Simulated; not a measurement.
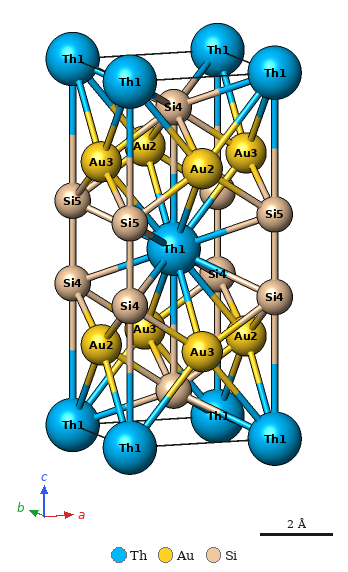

This is the input geometry for a relaxation of a crystal of ThSi2Au2 (built on the ThCr2Si2 type). The picture is a ball-and-stick view of the conventional cell (2 times the calculation's cell), seen slightly off an axis. Lengths and directions refer to the drawn axes.

Theory: DFT PBE, scalar-relativistic, plane waves, PAW.

Input file:
```yaml
crystal:
  lattice:
    - [-2.1661557401, 2.1661557401, 5.1553236386]
    - [2.1661557401, -2.1661557401, 5.1553236386]
    - [2.1661557401, 2.1661557401, -5.1553236386]
  atoms:
    - { symbol: Th, position: [0.0, 0.0, 0.0] }
    - { symbol: Au, position: [0.75, 0.25, 0.5] }
    - { symbol: Au, position: [0.25, 0.75, 0.5] }
    - { symbol: Si, position: [0.3871197978, 0.3871197978, 0.0] }
    - { symbol: Si, position: [0.6128802022, 0.6128802022, 0.0] }
basis:
  ecutwfc: 420
  ecutrho_ratio: 4
kpoints:
  mp_grid: { grid: [10, 10, 10] }
hamiltonian:
  xc: pbe
scf:
  occupations: { method: gaussian, width: 0.05 }
output:
  forces: true
  stress: true
  eigenvalues: true
relax:
  f_tol: 0.01
  max_steps: 40
  cell: { stress_tol: 0.1, fix: [volume] }
```

Run as
```bash
dft run input.yaml --threads 4 --pin off --max-ram 8192MiB --backend cpu --events-out ev --progress --plain --runs-dir out
```

Q: What does the optimiser find from here?

A: The largest moves relative to the cell, 0.011 Å, are those of Si4 and Si5. Si5 goes along +c. Th and Au stay in place. The drawn cell changes at constant volume: a = b 4.332 → 4.362 Å (+0.7 %), c 10.311 → 10.171 Å (−1.3 %). Some distances before and after: Th1–Si4 3.991 → 3.927 Å, Th1–Si4 (another image) 3.277 → 3.295 Å, Th1–Au2 3.367 → 3.350 Å, Si4–Si5 2.328 → 2.318 Å. The space group stays I4/mmm (No. 139). Over 2 accepted moves (3 points after the start) the energy falls by 0.9 meV per atom. The largest force component goes from 0.04 to 0.00065 eV/Å. The pressure goes from −0.03 to 0.16 GPa. At 1 point the geometry stayed and the basis and grid were re-selected for the new cell (energy shift of less than 0.05 meV per atom at most each time).

Final geometry:

```
CELL_PARAMETERS angstrom
-2.18093 2.18093 5.08573
2.18093 -2.18093 5.08573
2.18093 2.18093 -5.08573
ATOMIC_POSITIONS crystal
Th 0.00000 0.00000 0.00000
Au 0.75000 0.25000 0.50000
Au 0.25000 0.75000 0.50000
Si 0.38607 0.38607 0.00000
Si 0.61393 0.61393 0.00000
```

The end point in the same view:

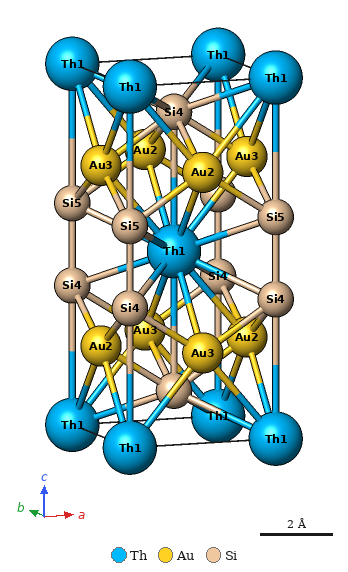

Timing: a run of the PBE fixed-volume relaxation behind this (5 atoms in its input) needed 18 s of wall time on 4 threads of Arm Neoverse V2, with a peak memory of 0.66 GiB. The host was shared with other jobs. The program was a development build.
